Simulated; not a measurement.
# Electrostatic potential of CO₂ on blue phosphorene, hollow site

CO₂ on blue phosphorene, hollow site between vacuum on both sides (r²SCAN-D4, 6 × 6 k-points in the plane). The curve is the electrostatic potential energy of an electron, averaged over planes parallel to the surface; zero is the valence edge.

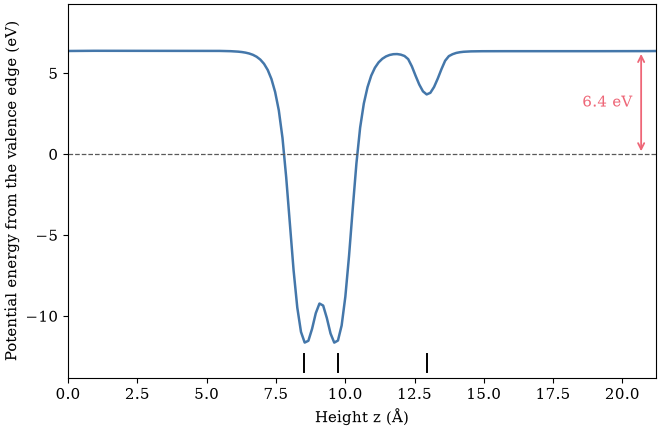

Away from the layers the potential is flat, and its height above the valence edge is the ionisation energy: 6.4 eV on both faces. The ticks at the foot mark the three atomic layers, 4.5 Å from the first to the last. Near the atoms the curve depends on how their cores are smoothed; only its flat parts count here.

Values given without a source come from calculations.

The run (SCF and DOS, r2SCAN-D4, P18CO2, 21 atoms, k-mesh 6×6×1, cutoff 500 eV) took 5.4 min on 4 threads of Intel Xeon Platinum 8259CL at 2.50GHz (Skylake/Cascade Lake), shared host.
